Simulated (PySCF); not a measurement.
**C3H9BN2S: density, localisation and related maps**

The calculation's input:

```
{"job": {"kind": "uv", "xc": "PBE0", "basis": "def2-SVPD", "nstates": 8, "ntriplets": 3}, "charge": 0, "multiplicity": 1}
C     -2.134387    -0.812869     0.549831
N     -0.750147    -0.862542     0.073176
B     -0.193208     0.528779    -0.617233
C     -0.180391     1.598628     0.491667
N     -0.147787     2.380055     1.333645
S      1.564493     0.079545    -1.219981
C      2.575449     0.305128     0.283929
H     -2.444276    -1.762080     0.988593
H     -2.225936    -0.023405     1.294244
H     -2.789029    -0.573003    -0.285568
H     -0.631718    -1.586714    -0.635246
H     -0.120306    -1.084449     0.843948
H     -0.884410     0.780193    -1.542774
H      2.374833    -0.488298     1.001485
H      3.613241     0.255044    -0.028328
H      2.365980     1.274931     0.724685
```

Run with:

```sh
OMP_NUM_THREADS=1 python probes_run.py task.json out
```

Geometry: GFN2-xTB.

Level of theory: PBE0/def2-SVPD, SCF density, gas phase (PySCF).

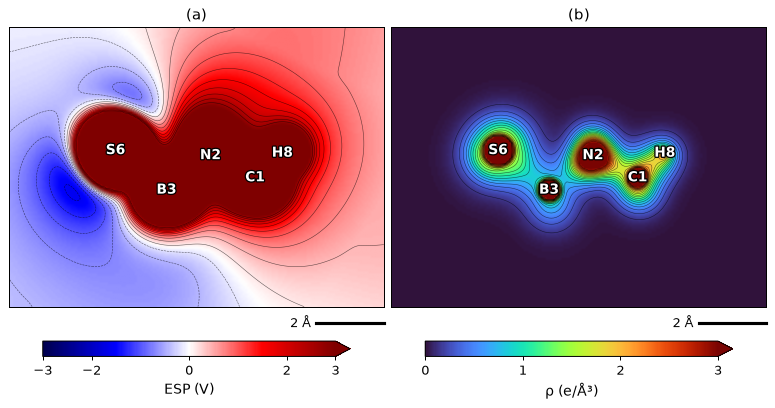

Figure 1. (a) electrostatic potential; (b) total electron density on the plane of atoms N2, B3 and S6.

Question: Describe what can be read from this map.

Answer:
- The plane passes through C, N, B, S and H nuclei.
- B–N (1.65 Å): ρ is about 1.2 e/Å³ halfway.
- B–S (1.91 Å): ρ is about 1 e/Å³ halfway, with its minimum of 0.86 e/Å³ about 0.6 Å from B.
- C–H (1.09 Å): the density is about 2 e/Å³ at the midpoint.
- In this plane, outside the dense part of the molecule, the potential is most negative (−1.6 V) near S6.

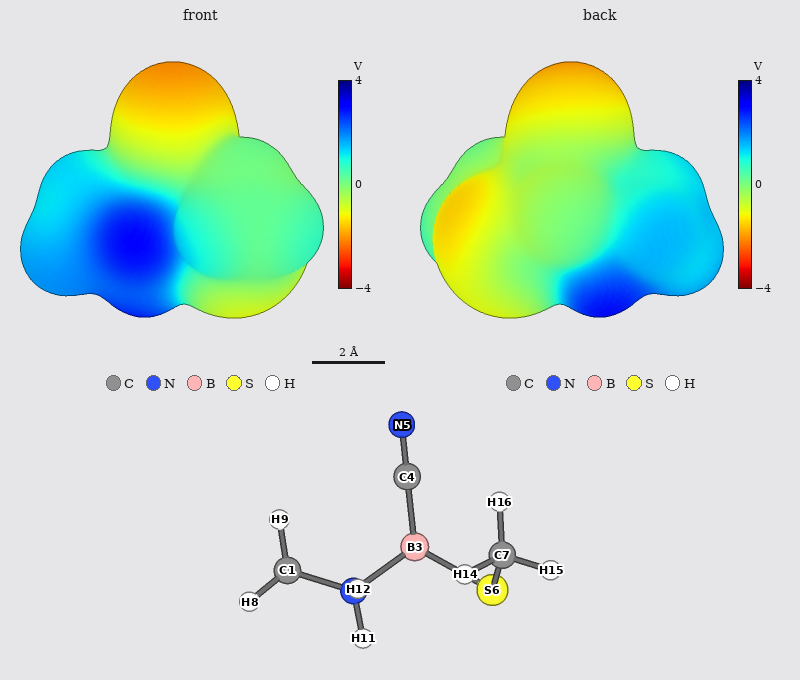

Figure 2. The molecular electrostatic potential painted on the density surface at 0.002 e/bohr³, seen from the front and from behind; red is negative and blue positive. The bare structure is drawn below in the same view.

Question: Where is the surface potential most negative and most positive?

Answer: The most negative region (about −2.0 V) lies over N5, the most positive (about +2.9 V) over H11 and H12. N5 is a likely acceptor of a hydrogen bond.

Cost: the TDDFT PBE0/def2-SVPD run behind this (16 atoms in its input) took 83 s of wall time on one thread of Arm Neoverse N1, with a peak memory of 0.86 GiB. The host was shared, so the time is rough.
